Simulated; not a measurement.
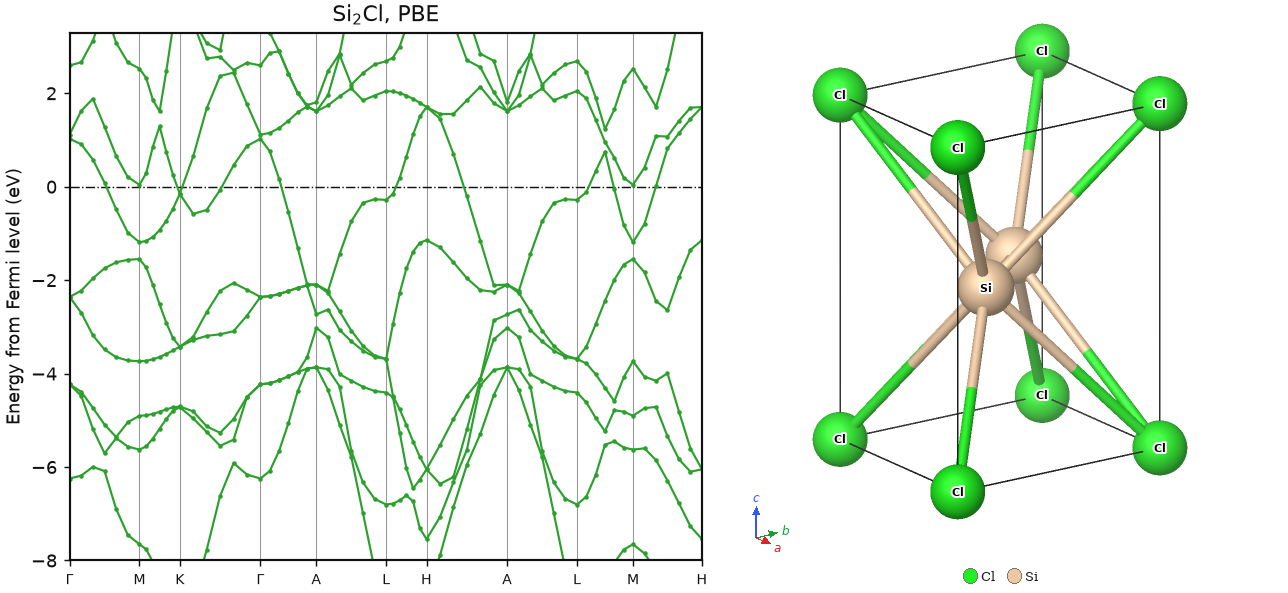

Band structure, beside the structure. Energies are counted from the Fermi level. The path runs straight from each named point to the next. The path has few k points, so lines between them are rough.

System: Si₂Cl, space group P6/mmm (No. 191), 3 atoms in the cell, a structure borrowed from another compound; a = 3.81 Å, b = 3.81 Å, c = 4.12 Å, α = 90.00°, β = 90.00°, γ = 120.00°.

Method: DFT with PBE, PAW plane waves, no spin polarisation, 10×10×8 k mesh, 420 eV cutoff.

Is there a gap at the Fermi level?

Answer. A metal: bands cross the Fermi level along this path.

The structure was built from a prototype or by substitution, so it need not be a known phase. The electron count is odd and the run has no spin polarisation, so a magnetic state may lie lower. The cell is at 19 GPa in this functional.

The run behind this (3 atoms in its input) needed 20 s of wall time on one thread (processor not recorded). The program was a development build.
